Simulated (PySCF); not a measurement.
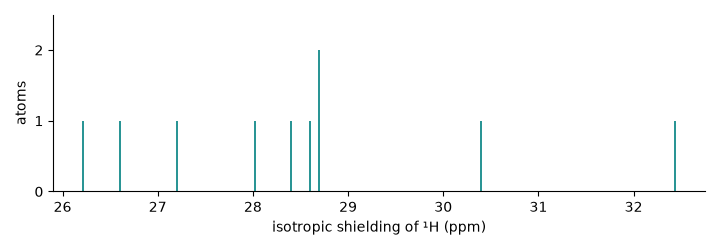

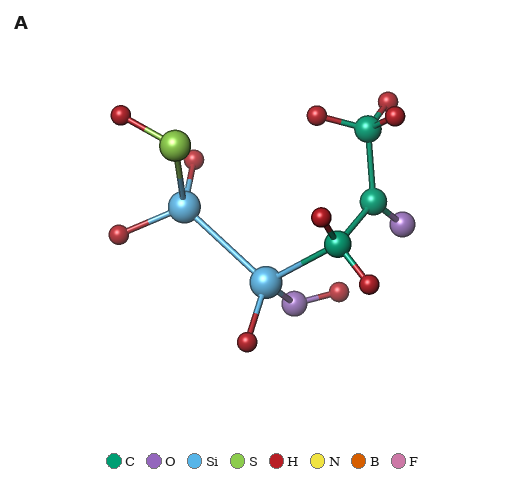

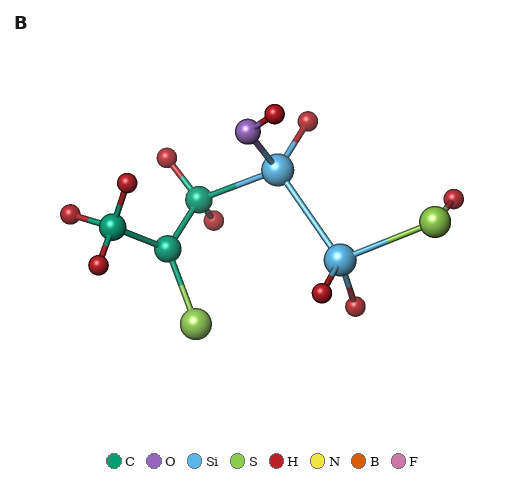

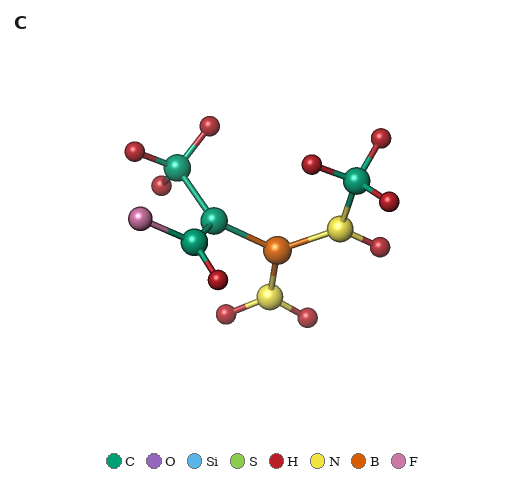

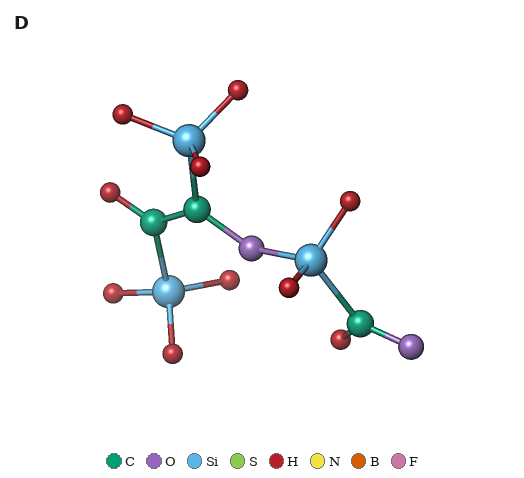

The sticks are computed shieldings of one of the molecules, for one fixed geometry (GFN2-xTB) with near-equal lines merged to their mean. Low shielding means a high chemical shift. Method: GIAO PBE0/pcSseg-1 NMR shielding, non-relativistic, gas phase (PySCF 2.14.0).

Match the spectrum to a structure.

Answer. B, `CC(=S)C[Si@@H](O)[SiH2]S`. Its 10 H atoms give lines at 26.21, 26.60, 27.20, 28.03, 28.40, 28.60, 28.69 (2 atoms), 30.40, 32.44 ppm.

The geometry is semi-empirical. Around B, Si such bond lengths and angles can be off by a tenth of an ångström or more and by several degrees, and values that hang on the shape move with them.

Run times: 4 timed runs behind this (PBE0/pcSseg-1 NMR shielding; inputs of 18 atoms) took 53 to 91 s of wall time each, on one thread of Arm Neoverse N1. The hosts were shared with other jobs, which can slow a run.
